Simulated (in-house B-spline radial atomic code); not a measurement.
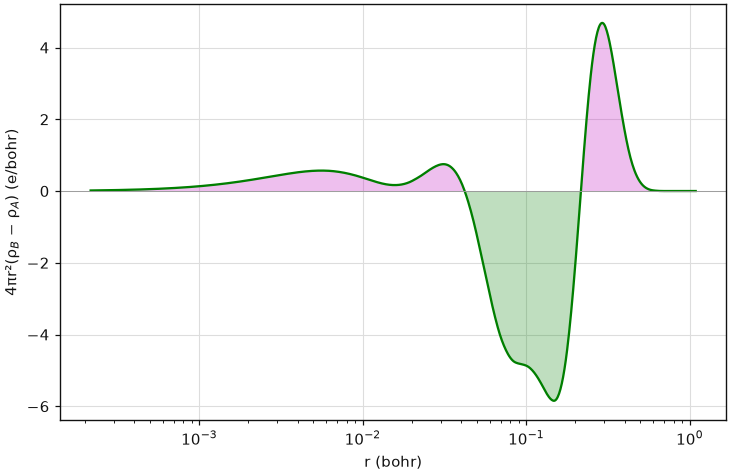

The uranium ion U⁵⁷⁺ was computed in two configurations: [Ar] 3d10 4s1 4p5 4f1 (open shells shared over both j by 2j + 1); [Ar] 3d9 4s2 4p5 4f1 (open shells shared over both j by 2j + 1). All numbers are computed, not measured: Dirac-Hartree-Fock, average of configuration, Fermi nucleus, basis-set limit (an in-house B-spline radial code).

The plot shows the radial density of run B less that of run A; on the logarithmic r axis, areas aren't charges.

Assign A and B and describe the change of the density.

A is [Ar] 3d10 4s1 4p5 4f1 (open shells shared over both j by 2j + 1); B is [Ar] 3d9 4s2 4p5 4f1 (open shells shared over both j by 2j + 1). B holds 0.71 electrons more than A where the difference is positive (most at r = 0.29 bohr) and 0.71 electrons fewer where it is negative (most at r = 0.15 bohr), with no net change. The energy of B less that of A is 2596 eV.

Timing: of two timed runs behind this, the shorter took 1.2 s of wall time and the longer 1.5 s, on one thread (processor not recorded).
